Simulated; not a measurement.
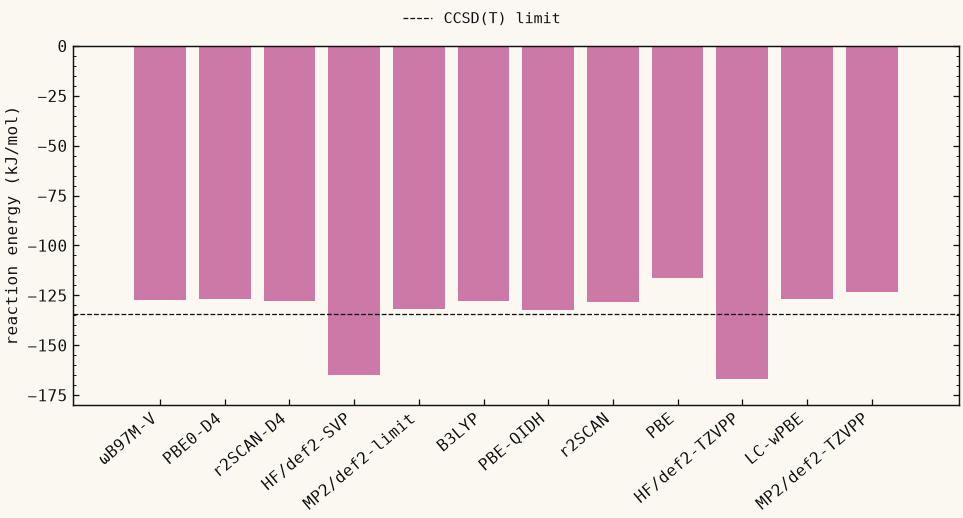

Electronic reaction energy of CH₃FZn ([CH3][Zn][F]) + HCl (Cl) → ZnClF ([F][Zn][Cl]) + CH₄ (C) (SMILES in brackets) at several levels (functionals in def2-TZVPP unless a basis is named), isolated molecules at PBE0-D4 triple-zeta geometries, minima by their frequencies, no zero-point or thermal terms. The line is frozen-core CCSD(T) at the basis limit (MP2 extrapolated from triple and quadruple zeta, plus CCSD(T) less MP2 in a smaller set). Choice of cores on heavy atoms: Zn/Cu 3s3p. PBE-QIDH holds a correlation term that converges slowly with the basis, so part of the distance to the limit is basis error. No dispersion term is added to B3LYP, PBE-QIDH, r2SCAN, PBE and LC-wPBE. The distance of HF/def2-SVP and MP2/def2-TZVPP to the limit includes basis error. The limit lies 8.2 kJ/mol from CCSD(T)/def2-TZVPP, so the line itself is uncertain by a part of that.

What do zero-point energy and temperature add?

Zero-point change 9.4 kJ/mol; at 298.15 K and 1 bar the CCSD(T) limit plus thermal terms gives an enthalpy of reaction of −124.9 and a free energy of −122.3 kJ/mol (harmonic PBE0-D4 modes, ideal gas).

Which level comes closest to the line (CCSD(T) limit), and which misses most?

Closest PBE-QIDH (−132.5 kJ/mol), against −134.1 kJ/mol; farthest HF/def2-TZVPP (−166.7 kJ/mol).

Note: no scalar relativity up to krypton.
